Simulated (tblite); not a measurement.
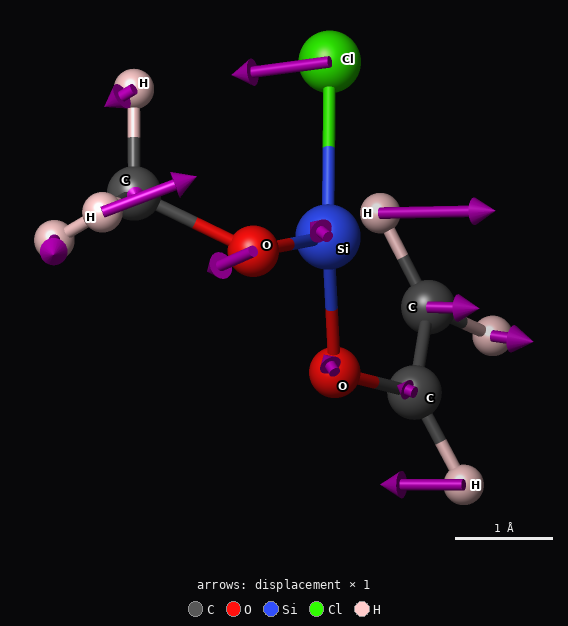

This is a relaxation of C3H6ClO2Si (multiplicity 2). The starting structure is drawn; purple arrows show the displacements, at their true length. The two geometries are superimposed by the best rigid fit.

Style: ball-and-stick. Shown from a free direction.

These are results of tblite 0.8.0, GFN2-xTB geometry optimisation, gas phase, not measurements. 

### What did the optimiser do to the structure, and how much energy did it gain?

Over 124 geometry steps the energy falls by 88.2 kJ/mol. The largest move after the best rigid fit is that of an H atom, 1.32 Å. By element the largest moves are H 1.32 Å, Cl 1.12 Å, O 0.82 Å, C 0.58 Å, Si 0.35 Å. Some distances before and after: O–Si 1.694 → 1.626 Å, C–O 1.403 → 1.342 Å, O–Si 1.675 → 1.620 Å, C–H 1.127 → 1.090 Å. Among the angles between lasting bonds that change: O–Si–O 116.4° → 99.2°, Si–O–C 117.7° → 128.3°, Cl–Si–O 118.7° → 110.0°. Among other motions, groups turn about C–O by about 95°, C–O by about 45°.

The GFN2-xTB geometry optimisation behind this (13 atoms in its input) took 0.69 s of wall time on one thread of Arm Neoverse V2, with a peak memory of 0.17 GiB. The host was shared, so the time is rough.
